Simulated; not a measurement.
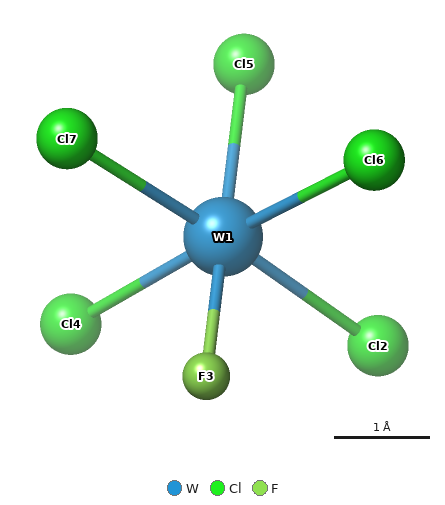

Fig. 1: The starting structure (ball-and-stick view, seen at a tilt; atoms are numbered from 1 in the order of the input). Sticks mark near contacts. Bond lengths as drawn: Cl–W 2.28 to 2.30 Å and F–W 1.84 Å.

Molecular dynamics of WCl₅F (part 1 of 6)

System: WCl₅F.
Method: RHF/def2-SVP.

It belongs to a series of runs on one base structure; here: dynamics from the start. Figures and captions count atoms from 1; the log counts them from 0 in places.

## Input
```yaml
crystal:
  periodic: [false, false, false]
  atoms:
    - { symbol: W, position_ang: [-0.055654, 0.0, 0.0] }
    - { symbol: Cl, position_ang: [0.015505, 0.0, 2.297254] }
    - { symbol: F, position_ang: [1.788988, 0.0, 0.0] }
    - { symbol: Cl, position_ang: [0.015505, 2.297254, 0.0] }
    - { symbol: Cl, position_ang: [-2.335353, 0.0, 0.0] }
    - { symbol: Cl, position_ang: [0.015505, -2.297254, 0.0] }
    - { symbol: Cl, position_ang: [0.015505, 0.0, -2.297254] }
basis:
  gaussian: { orbitals: def2-SVP }
hamiltonian:
  xc: hf
md:
  timestep: 2.0
  n_steps: 300
  ensemble: nvt_nose_hoover
  temperature: 2000.0
  initial_velocities: maxwell_boltzmann
  seed: 303070
  nose_hoover: { tau: 50.0, chain_length: 5 }
```

Hardware: 2 threads of Intel Xeon (Granite Rapids), 12 GiB of memory available, shared host.

Launch command:
```bash
dft run input.yaml --threads 2 --pin off --max-ram 3072MiB --backend cpu --events-out ev --progress --plain --runs-dir out
```

## Log
```
Engine: dft, x86_64-unknown-linux-gnu
Functional definition: HF
  exchange = exact_x
  correlation = 0
1356 factors; integrals over basis functions are off by at most 2.0e-4 eV
mean field evaluation 1: about -67000.6777 eV, gradient 6.9e1 eV
mean field evaluation 2: about -67000.9789 eV, gradient 6.9e1 eV
mean field evaluation 4: about -67012.1082 eV, gradient 7.1e0 eV
mean field evaluation 8: about -67012.2494 eV, gradient 1.2e0 eV
mean field evaluation 16: about -66999.0968 eV, gradient 4.8e1 eV
mean field evaluation 32: about -67004.8022 eV, gradient 3.1e0 eV
mean field -67012.25646303 eV, -2462.6550024775 hartree, gradient 1.4e-5 eV, S^2 0.000000; 0 other end points of the search recorded, 0 dependent functions left out
the calculation of the forces begins
reference -67012.25646303 eV, -2462.6550024775 hartree; 54, 54 occupied and 82, 82 virtual orbitals, 1356 factors
md step     0: t =     0.00 fs  T =  2000.0 K  F+E_penalty+E_count = -67012.25646303 eV  E_kin = 1.292600 eV  conserved = -67010.96386304 eV  (72 SCF iters)
these checks for a lower state are left out or cut short: starts, cluster_reference, orbital_swaps, neighbouring_geometries, increment
1356 factors; integrals over basis functions are off by at most 2.0e-4 eV
mean field -67012.24064882 eV, -2462.6544213159 hartree, gradient 2.4e-5 eV, S^2 0.000000; 0 other end points of the search recorded, 0 dependent functions left out
the calculation of the forces begins
reference -67012.24064882 eV, -2462.6544213159 hartree; 54, 54 occupied and 82, 82 virtual orbitals, 1356 factors
md step     1: t =     2.00 fs  T =  1975.5 K  F+E_penalty+E_count = -67012.24064882 eV  E_kin = 1.276777 eV  conserved = -67010.96387784 eV  (46 SCF iters)
[... from here on the SCF iterations and repeated set-up lines of each step are left out, up to the last step ...]
md step     2: t =     4.00 fs  T =  1903.2 K  F+E_penalty+E_count = -67012.19372198 eV  E_kin = 1.230064 eV  conserved = -67010.96373075 eV  (45 SCF iters)
md step     3: t =     6.00 fs  T =  1787.6 K  F+E_penalty+E_count = -67012.11837891 eV  E_kin = 1.155296 eV  conserved = -67010.96341359 eV  (44 SCF iters)
md step     4: t =     8.00 fs  T =  1636.9 K  F+E_penalty+E_count = -67012.01994310 eV  E_kin = 1.057953 eV  conserved = -67010.96294152 eV  (45 SCF iters)
md step     5: t =    10.00 fs  T =  1463.5 K  F+E_penalty+E_count = -67011.90608535 eV  E_kin = 0.945829 eV  conserved = -67010.96235715 eV  (45 SCF iters)
md step     6: t =    12.00 fs  T =  1281.6 K  F+E_penalty+E_count = -67011.78612631 eV  E_kin = 0.828283 eV  conserved = -67010.96172999 eV  (45 SCF iters)
md step     7: t =    14.00 fs  T =  1106.5 K  F+E_penalty+E_count = -67011.66994880 eV  E_kin = 0.715144 eV  conserved = -67010.96114582 eV  (45 SCF iters)
md step     8: t =    16.00 fs  T =   952.2 K  F+E_penalty+E_count = -67011.56671468 eV  E_kin = 0.615423 eV  conserved = -67010.96072271 eV  (45 SCF iters)
md step     9: t =    18.00 fs  T =   829.5 K  F+E_penalty+E_count = -67011.48344595 eV  E_kin = 0.536095 eV  conserved = -67010.96045875 eV  (47 SCF iters)
md step    10: t =    20.00 fs  T =   744.6 K  F+E_penalty+E_count = -67011.42428182 eV  E_kin = 0.481232 eV  conserved = -67010.96041135 eV  (47 SCF iters)
md step    11: t =    22.00 fs  T =   698.9 K  F+E_penalty+E_count = -67011.38998981 eV  E_kin = 0.451704 eV  conserved = -67010.96055879 eV  (47 SCF iters)
md step    12: t =    24.00 fs  T =   689.3 K  F+E_penalty+E_count = -67011.37829388 eV  E_kin = 0.445476 eV  conserved = -67010.96084319 eV  (47 SCF iters)
md step    13: t =    26.00 fs  T =   709.3 K  F+E_penalty+E_count = -67011.38470519 eV  E_kin = 0.458406 eV  conserved = -67010.96119076 eV  (48 SCF iters)
md step    14: t =    28.00 fs  T =   750.9 K  F+E_penalty+E_count = -67011.40361851 eV  E_kin = 0.485282 eV  conserved = -67010.96152840 eV  (48 SCF iters)
md step    15: t =    30.00 fs  T =   805.9 K  F+E_penalty+E_count = -67011.42939002 eV  E_kin = 0.520833 eV  conserved = -67010.96180375 eV  (48 SCF iters)
md step    16: t =    32.00 fs  T =   867.2 K  F+E_penalty+E_count = -67011.45714788 eV  E_kin = 0.560491 eV  conserved = -67010.96198891 eV  (48 SCF iters)
md step    17: t =    34.00 fs  T =   929.6 K  F+E_penalty+E_count = -67011.48323721 eV  E_kin = 0.600818 eV  conserved = -67010.96208224 eV  (48 SCF iters)
md step    18: t =    36.00 fs  T =   989.6 K  F+E_penalty+E_count = -67011.50529574 eV  E_kin = 0.639575 eV  conserved = -67010.96209995 eV  (48 SCF iters)
md step    19: t =    38.00 fs  T =  1045.3 K  F+E_penalty+E_count = -67011.52205770 eV  E_kin = 0.675548 eV  conserved = -67010.96206738 eV  (48 SCF iters)
md step    20: t =    40.00 fs  T =  1095.8 K  F+E_penalty+E_count = -67011.53298138 eV  E_kin = 0.708222 eV  conserved = -67010.96197985 eV  (48 SCF iters)
md step    21: t =    42.00 fs  T =  1141.0 K  F+E_penalty+E_count = -67011.53800175 eV  E_kin = 0.737421 eV  conserved = -67010.96191942 eV  (48 SCF iters)
md step    22: t =    44.00 fs  T =  1180.6 K  F+E_penalty+E_count = -67011.53704979 eV  E_kin = 0.763023 eV  conserved = -67010.96186672 eV  (48 SCF iters)
md step    23: t =    46.00 fs  T =  1214.3 K  F+E_penalty+E_count = -67011.53001206 eV  E_kin = 0.784789 eV  conserved = -67010.96182240 eV  (48 SCF iters)
md step    24: t =    48.00 fs  T =  1241.4 K  F+E_penalty+E_count = -67011.51667538 eV  E_kin = 0.802326 eV  conserved = -67010.96178120 eV  (47 SCF iters)
md step    25: t =    50.00 fs  T =  1261.3 K  F+E_penalty+E_count = -67011.49681074 eV  E_kin = 0.815164 eV  conserved = -67010.96173314 eV  (48 SCF iters)
md step    26: t =    52.00 fs  T =  1273.2 K  F+E_penalty+E_count = -67011.47031661 eV  E_kin = 0.822890 eV  conserved = -67010.96167130 eV  (48 SCF iters)
md step    27: t =    54.00 fs  T =  1276.9 K  F+E_penalty+E_count = -67011.43734400 eV  E_kin = 0.825280 eV  conserved = -67010.96159134 eV  (48 SCF iters)
md step    28: t =    56.00 fs  T =  1272.5 K  F+E_penalty+E_count = -67011.39837590 eV  E_kin = 0.822397 eV  conserved = -67010.96149154 eV  (47 SCF iters)
md step    29: t =    58.00 fs  T =  1260.5 K  F+E_penalty+E_count = -67011.35430172 eV  E_kin = 0.814659 eV  conserved = -67010.96140035 eV  (48 SCF iters)
md step    30: t =    60.00 fs  T =  1242.3 K  F+E_penalty+E_count = -67011.30634863 eV  E_kin = 0.802927 eV  conserved = -67010.96124671 eV  (205 SCF iters)
md step    31: t =    62.00 fs  T =  1220.3 K  F+E_penalty+E_count = -67011.25639823 eV  E_kin = 0.788671 eV  conserved = -67010.96105025 eV  (47 SCF iters)
md step    32: t =    64.00 fs  T =  1197.9 K  F+E_penalty+E_count = -67011.20703545 eV  E_kin = 0.774179 eV  conserved = -67010.96080400 eV  (48 SCF iters)
md step    33: t =    66.00 fs  T =  1180.1 K  F+E_penalty+E_count = -67011.16167079 eV  E_kin = 0.762674 eV  conserved = -67010.96051753 eV  (48 SCF iters)
md step    34: t =    68.00 fs  T =  1173.1 K  F+E_penalty+E_count = -67011.12441873 eV  E_kin = 0.758189 eV  conserved = -67010.96025705 eV  (48 SCF iters)
md step    35: t =    70.00 fs  T =  1183.7 K  F+E_penalty+E_count = -67011.09944261 eV  E_kin = 0.765050 eV  conserved = -67010.96001113 eV  (47 SCF iters)
md step    36: t =    72.00 fs  T =  1217.7 K  F+E_penalty+E_count = -67011.09031172 eV  E_kin = 0.787016 eV  conserved = -67010.95987286 eV  (47 SCF iters)
md step    37: t =    74.00 fs  T =  1278.5 K  F+E_penalty+E_count = -67011.09891837 eV  E_kin = 0.826263 eV  conserved = -67010.95988921 eV  (47 SCF iters)
md step    38: t =    76.00 fs  T =  1365.5 K  F+E_penalty+E_count = -67011.12472927 eV  E_kin = 0.882507 eV  conserved = -67010.96007728 eV  (47 SCF iters)
md step    39: t =    78.00 fs  T =  1473.9 K  F+E_penalty+E_count = -67011.16445158 eV  E_kin = 0.952573 eV  conserved = -67010.96041790 eV  (47 SCF iters)
md step    40: t =    80.00 fs  T =  1594.5 K  F+E_penalty+E_count = -67011.21227075 eV  E_kin = 1.030554 eV  conserved = -67010.96086065 eV  (47 SCF iters)
md step    41: t =    82.00 fs  T =  1715.3 K  F+E_penalty+E_count = -67011.26061026 eV  E_kin = 1.108567 eV  conserved = -67010.96133548 eV  (45 SCF iters)
md step    42: t =    84.00 fs  T =  1822.5 K  F+E_penalty+E_count = -67011.30123609 eV  E_kin = 1.177897 eV  conserved = -67010.96176916 eV  (44 SCF iters)
md step    43: t =    86.00 fs  T =  1903.7 K  F+E_penalty+E_count = -67011.32647243 eV  E_kin = 1.230330 eV  conserved = -67010.96209416 eV  (44 SCF iters)
md step    44: t =    88.00 fs  T =  1948.7 K  F+E_penalty+E_count = -67011.33034621 eV  E_kin = 1.259415 eV  conserved = -67010.96225467 eV  (44 SCF iters)
md step    45: t =    90.00 fs  T =  1951.9 K  F+E_penalty+E_count = -67011.30953333 eV  E_kin = 1.261504 eV  conserved = -67010.96221282 eV  (44 SCF iters)
md step    46: t =    92.00 fs  T =  1913.1 K  F+E_penalty+E_count = -67011.26400822 eV  E_kin = 1.236456 eV  conserved = -67010.96195342 eV  (44 SCF iters)
md step    47: t =    94.00 fs  T =  1838.0 K  F+E_penalty+E_count = -67011.19729721 eV  E_kin = 1.187875 eV  conserved = -67010.96149185 eV  (43 SCF iters)
md step    48: t =    96.00 fs  T =  1737.3 K  F+E_penalty+E_count = -67011.11621151 eV  E_kin = 1.122796 eV  conserved = -67010.96088139 eV  (45 SCF iters)
md step    49: t =    98.00 fs  T =  1625.8 K  F+E_penalty+E_count = -67011.02997165 eV  E_kin = 1.050740 eV  conserved = -67010.96021357 eV  (45 SCF iters)
md step    50: t =   100.00 fs  T =  1519.8 K  F+E_penalty+E_count = -67010.94876242 eV  E_kin = 0.982227 eV  conserved = -67010.95960033 eV  (45 SCF iters)
md step    51: t =   102.00 fs  T =  1434.3 K  F+E_penalty+E_count = -67010.88199759 eV  E_kin = 0.926998 eV  conserved = -67010.95917046 eV  (45 SCF iters)
md step    52: t =   104.00 fs  T =  1380.7 K  F+E_penalty+E_count = -67010.83655954 eV  E_kin = 0.892356 eV  conserved = -67010.95894655 eV  (46 SCF iters)
md step    53: t =   106.00 fs  T =  1364.7 K  F+E_penalty+E_count = -67010.81577711 eV  E_kin = 0.881993 eV  conserved = -67010.95897872 eV  (46 SCF iters)
md step    54: t =   108.00 fs  T =  1385.6 K  F+E_penalty+E_count = -67010.81885956 eV  E_kin = 0.895507 eV  conserved = -67010.95924674 eV  (45 SCF iters)
md step    55: t =   110.00 fs  T =  1436.8 K  F+E_penalty+E_count = -67010.84112175 eV  E_kin = 0.928602 eV  conserved = -67010.95966045 eV  (46 SCF iters)
md step    56: t =   112.00 fs  T =  1506.9 K  F+E_penalty+E_count = -67010.87495589 eV  E_kin = 0.973892 eV  conserved = -67010.96019648 eV  (47 SCF iters)
md step    57: t =   114.00 fs  T =  1581.7 K  F+E_penalty+E_count = -67010.91104268 eV  E_kin = 1.022278 eV  conserved = -67010.96070331 eV  (48 SCF iters)
md step    58: t =   116.00 fs  T =  1647.5 K  F+E_penalty+E_count = -67010.94035919 eV  E_kin = 1.064799 eV  conserved = -67010.96105885 eV  (48 SCF iters)
md step    59: t =   118.00 fs  T =  1693.6 K  F+E_penalty+E_count = -67010.95607144 eV  E_kin = 1.094584 eV  conserved = -67010.96114036 eV  (48 SCF iters)
md step    60: t =   120.00 fs  T =  1714.9 K  F+E_penalty+E_count = -67010.95514584 eV  E_kin = 1.108353 eV  conserved = -67010.96098374 eV  (48 SCF iters)
md step    61: t =   122.00 fs  T =  1712.8 K  F+E_penalty+E_count = -67010.93868954 eV  E_kin = 1.107011 eV  conserved = -67010.96059945 eV  (48 SCF iters)
md step    62: t =   124.00 fs  T =  1694.5 K  F+E_penalty+E_count = -67010.91154060 eV  E_kin = 1.095175 eV  conserved = -67010.96007873 eV  (49 SCF iters)
md step    63: t =   126.00 fs  T =  1670.9 K  F+E_penalty+E_count = -67010.88090050 eV  E_kin = 1.079905 eV  conserved = -67010.95953182 eV  (48 SCF iters)
md step    64: t =   128.00 fs  T =  1654.1 K  F+E_penalty+E_count = -67010.85465492 eV  E_kin = 1.069054 eV  conserved = -67010.95906084 eV  (49 SCF iters)
md step    65: t =   130.00 fs  T =  1655.0 K  F+E_penalty+E_count = -67010.83975669 eV  E_kin = 1.069647 eV  conserved = -67010.95874806 eV  (50 SCF iters)
md step    66: t =   132.00 fs  T =  1681.2 K  F+E_penalty+E_count = -67010.84090289 eV  E_kin = 1.086543 eV  conserved = -67010.95864857 eV  (49 SCF iters)
md step    67: t =   134.00 fs  T =  1735.2 K  F+E_penalty+E_count = -67010.85958439 eV  E_kin = 1.121461 eV  conserved = -67010.95876807 eV  (49 SCF iters)
md step    68: t =   136.00 fs  T =  1814.0 K  F+E_penalty+E_count = -67010.89366427 eV  E_kin = 1.172405 eV  conserved = -67010.95915792 eV  (49 SCF iters)
md step    69: t =   138.00 fs  T =  1908.6 K  F+E_penalty+E_count = -67010.93715088 eV  E_kin = 1.233522 eV  conserved = -67010.95976860 eV  (49 SCF iters)
md step    70: t =   140.00 fs  T =  2004.4 K  F+E_penalty+E_count = -67010.98070868 eV  E_kin = 1.295469 eV  conserved = -67010.96053742 eV  (50 SCF iters)
md step    71: t =   142.00 fs  T =  2083.3 K  F+E_penalty+E_count = -67011.01266373 eV  E_kin = 1.346429 eV  conserved = -67010.96135439 eV  (49 SCF iters)
md step    72: t =   144.00 fs  T =  2125.8 K  F+E_penalty+E_count = -67011.02077132 eV  E_kin = 1.373898 eV  conserved = -67010.96206285 eV  (47 SCF iters)
md step    73: t =   146.00 fs  T =  2115.5 K  F+E_penalty+E_count = -67010.99471762 eV  E_kin = 1.367250 eV  conserved = -67010.96247164 eV  (46 SCF iters)
md step    74: t =   148.00 fs  T =  2043.6 K  F+E_penalty+E_count = -67010.92910037 eV  E_kin = 1.320783 eV  conserved = -67010.96239568 eV  (46 SCF iters)
md step    75: t =   150.00 fs  T =  1913.3 K  F+E_penalty+E_count = -67010.82622673 eV  E_kin = 1.236552 eV  conserved = -67010.96172504 eV  (46 SCF iters)
md step    76: t =   152.00 fs  T =  1742.1 K  F+E_penalty+E_count = -67010.69768688 eV  E_kin = 1.125936 eV  conserved = -67010.96049555 eV  (48 SCF iters)
md step    77: t =   154.00 fs  T =  1561.0 K  F+E_penalty+E_count = -67010.56362368 eV  E_kin = 1.008901 eV  conserved = -67010.95893328 eV  (47 SCF iters)
md step    78: t =   156.00 fs  T =  1408.7 K  F+E_penalty+E_count = -67010.44911816 eV  E_kin = 0.910426 eV  conserved = -67010.95742878 eV  (47 SCF iters)
md step    79: t =   158.00 fs  T =  1322.4 K  F+E_penalty+E_count = -67010.37816851 eV  E_kin = 0.854636 eV  conserved = -67010.95642314 eV  (47 SCF iters)
md step    80: t =   160.00 fs  T =  1327.9 K  F+E_penalty+E_count = -67010.36695442 eV  E_kin = 0.858227 eV  conserved = -67010.95624771 eV  (47 SCF iters)
md step    81: t =   162.00 fs  T =  1431.9 K  F+E_penalty+E_count = -67010.41875967 eV  E_kin = 0.925465 eV  conserved = -67010.95698019 eV  (46 SCF iters)
md step    82: t =   164.00 fs  T =  1619.5 K  F+E_penalty+E_count = -67010.52262505 eV  E_kin = 1.046651 eV  conserved = -67010.95840010 eV  (45 SCF iters)
md step    83: t =   166.00 fs  T =  1857.9 K  F+E_penalty+E_count = -67010.65642085 eV  E_kin = 1.200791 eV  conserved = -67010.96007149 eV  (45 SCF iters)
md step    84: t =   168.00 fs  T =  2106.6 K  F+E_penalty+E_count = -67010.79321889 eV  E_kin = 1.361525 eV  conserved = -67010.96151033 eV  (44 SCF iters)
md step    85: t =   170.00 fs  T =  2327.4 K  F+E_penalty+E_count = -67010.90859040 eV  E_kin = 1.504192 eV  conserved = -67010.96235081 eV  (44 SCF iters)
md step    86: t =   172.00 fs  T =  2493.8 K  F+E_penalty+E_count = -67010.98639903 eV  E_kin = 1.611711 eV  conserved = -67010.96243523 eV  (45 SCF iters)
md step    87: t =   174.00 fs  T =  2595.9 K  F+E_penalty+E_count = -67011.02162763 eV  E_kin = 1.677746 eV  conserved = -67010.96181821 eV  (44 SCF iters)
md step    88: t =   176.00 fs  T =  2640.7 K  F+E_penalty+E_count = -67011.01999187 eV  E_kin = 1.706702 eV  conserved = -67010.96071652 eV  (45 SCF iters)
md step    89: t =   178.00 fs  T =  2647.4 K  F+E_penalty+E_count = -67010.99495402 eV  E_kin = 1.711016 eV  conserved = -67010.95943956 eV  (44 SCF iters)
md step    90: t =   180.00 fs  T =  2640.7 K  F+E_penalty+E_count = -67010.96316801 eV  E_kin = 1.706713 eV  conserved = -67010.95831059 eV  (46 SCF iters)
md step    91: t =   182.00 fs  T =  2643.5 K  F+E_penalty+E_count = -67010.93959418 eV  E_kin = 1.708505 eV  conserved = -67010.95758449 eV  (46 SCF iters)
md step    92: t =   184.00 fs  T =  2670.2 K  F+E_penalty+E_count = -67010.93357056 eV  E_kin = 1.725762 eV  conserved = -67010.95737864 eV  (47 SCF iters)
md step    93: t =   186.00 fs  T =  2723.9 K  F+E_penalty+E_count = -67010.94687759 eV  E_kin = 1.760433 eV  conserved = -67010.95765278 eV  (48 SCF iters)
md step    94: t =   188.00 fs  T =  2796.4 K  F+E_penalty+E_count = -67010.97415494 eV  E_kin = 1.807299 eV  conserved = -67010.95824432 eV  (48 SCF iters)
md step    95: t =   190.00 fs  T =  2872.0 K  F+E_penalty+E_count = -67011.00520412 eV  E_kin = 1.856168 eV  conserved = -67010.95893799 eV  (48 SCF iters)
md step    96: t =   192.00 fs  T =  2932.1 K  F+E_penalty+E_count = -67011.02818070 eV  E_kin = 1.895038 eV  conserved = -67010.95953144 eV  (47 SCF iters)
md step    97: t =   194.00 fs  T =  2960.4 K  F+E_penalty+E_count = -67011.03270834 eV  E_kin = 1.913283 eV  conserved = -67010.95987114 eV  (48 SCF iters)
md step    98: t =   196.00 fs  T =  2946.4 K  F+E_penalty+E_count = -67011.01233688 eV  E_kin = 1.904240 eV  conserved = -67010.95986050 eV  (49 SCF iters)
md step    99: t =   198.00 fs  T =  2888.5 K  F+E_penalty+E_count = -67010.96610566 eV  E_kin = 1.866863 eV  conserved = -67010.95947481 eV  (51 SCF iters)
md step   100: t =   200.00 fs  T =  2794.6 K  F+E_penalty+E_count = -67010.89894452 eV  E_kin = 1.806144 eV  conserved = -67010.95878798 eV  (52 SCF iters)
md step   101: t =   202.00 fs  T =  2679.7 K  F+E_penalty+E_count = -67010.82050476 eV  E_kin = 1.731878 eV  conserved = -67010.95798897 eV  (52 SCF iters)
md step   102: t =   204.00 fs  T =  2561.8 K  F+E_penalty+E_count = -67010.74225251 eV  E_kin = 1.655707 eV  conserved = -67010.95733766 eV  (51 SCF iters)
md step   103: t =   206.00 fs  T =  2455.9 K  F+E_penalty+E_count = -67010.67359071 eV  E_kin = 1.587263 eV  conserved = -67010.95703869 eV  (51 SCF iters)
md step   104: t =   208.00 fs  T =  2369.2 K  F+E_penalty+E_count = -67010.61883905 eV  E_kin = 1.531188 eV  conserved = -67010.95712136 eV  (52 SCF iters)
md step   105: t =   210.00 fs  T =  2300.3 K  F+E_penalty+E_count = -67010.57679507 eV  E_kin = 1.486696 eV  conserved = -67010.95742710 eV  (52 SCF iters)
md step   106: t =   212.00 fs  T =  2243.2 K  F+E_penalty+E_count = -67010.54302229 eV  E_kin = 1.449761 eV  conserved = -67010.95772570 eV  (52 SCF iters)
md step   107: t =   214.00 fs  T =  2191.5 K  F+E_penalty+E_count = -67010.51321808 eV  E_kin = 1.416376 eV  conserved = -67010.95785602 eV  (52 SCF iters)
md step   108: t =   216.00 fs  T =  2142.9 K  F+E_penalty+E_count = -67010.48563701 eV  E_kin = 1.384943 eV  conserved = -67010.95778508 eV  (52 SCF iters)
```

Cost: the run behind this (7 atoms in its input) took 12 min (wall time) on 2 threads of Intel Xeon 6975P-C (Granite Rapids). The machine was shared, so the time is rough. The program was a development build.
